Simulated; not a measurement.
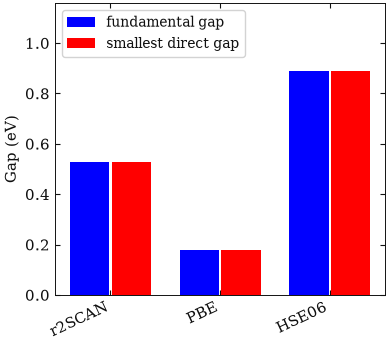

Gaps of Ga$_{2}$SbP, space group P-4m2, 4 atoms in the cell, epitaxial (xy) strain −2.1%, at several levels of theory on one cell (plane waves and PAW; edges over the mesh and the special points).

> How does the gap depend on the level, and does its kind change?

In rising order: PBE 0.18 eV, r2SCAN 0.53 eV and HSE06 0.89 eV. It is direct at every level.

Timing: 3 timed runs behind this (inputs of 4 atoms) took 2.3 to 51 s of wall time each, on 4 threads (processor not recorded). The program was a development build.
